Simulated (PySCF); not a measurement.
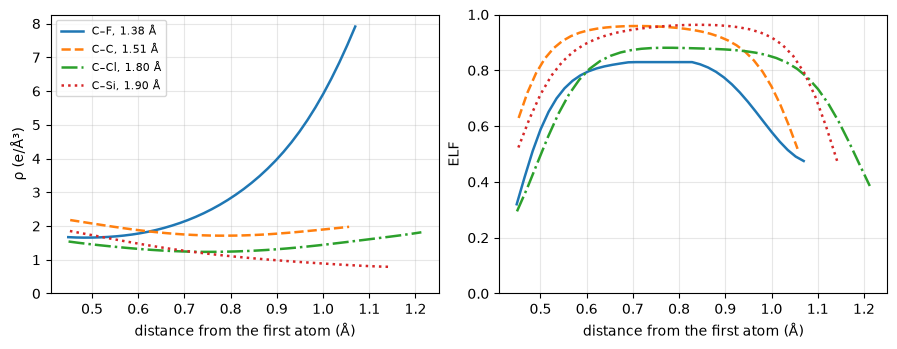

Figure. C₅H₁₄ClFSi₂. Electron density and ELF along straight lines between neighbouring atoms. The curves leave out the atomic cores.

Geometry: GFN2-xTB.

Computed with PySCF, PBE0/pcSseg-1, SCF density, gas phase, non-relativistic.

| atom | x (Å) | y (Å) | z (Å) |
| --- | --- | --- | --- |
| C | 2.2452 | -1.3564 | 0.3956 |
| C | 1.9482 | 0.1335 | 0.5750 |
| C | 3.1938 | 0.9583 | 0.2575 |
| Si | 0.4873 | 0.7053 | -0.5035 |
| C | -1.1646 | -0.0920 | 0.1095 |
| F | -1.0579 | -1.4680 | 0.1077 |
| Cl | -1.3740 | 0.3792 | 1.8305 |
| C | -2.3995 | 0.2965 | -0.6659 |
| Si | -4.0230 | -0.3507 | 0.1150 |
| H | 3.0723 | -1.6563 | 1.0382 |
| H | 1.3796 | -1.9624 | 0.6496 |
| H | 2.5232 | -1.5708 | -0.6346 |
| H | 1.6990 | 0.3005 | 1.6289 |
| H | 3.4823 | 0.8310 | -0.7835 |
| H | 3.0157 | 2.0162 | 0.4331 |
| H | 4.0283 | 0.6424 | 0.8815 |
| H | 0.6506 | 0.2884 | -1.9009 |
| H | 0.2645 | 2.1501 | -0.4076 |
| H | -2.4213 | 1.3819 | -0.7510 |
| H | -2.2775 | -0.1008 | -1.6747 |
| H | -3.8175 | -1.7151 | 0.5884 |
| H | -4.4214 | 0.5343 | 1.2078 |
| H | -5.0380 | -0.3183 | -0.9409 |

Question: Compare the contacts.

Answer: C–F (1.38 Å): ρ is about 2.1 e/Å³ halfway, with its minimum of 1.7 e/Å³ about 0.5 Å from C; the ELF peaks at about 0.85 between the atoms, as expected for a shared but strongly polarised pair.
C–C (1.51 Å): ρ at the midpoint is about 1.7 e/Å³; the ELF peaks at about 0.95 between the atoms: a covalent bond.
C–Cl (1.80 Å): ρ at the midpoint is about 1.3 e/Å³; the ELF peaks at about 0.90 between the atoms, as expected for localised, covalent bonding.
C–Si (1.90 Å): ρ is about 0.93 e/Å³ halfway; the ELF peaks at about 0.95 between the atoms: a shared electron pair.

Cost: the PBE0/pcSseg-1 NMR shielding run behind this (23 atoms in its input) took 2.2 min of wall time on one thread of Arm Neoverse N1, with a peak memory of 1.1 GiB. The host was shared, so the time is rough.
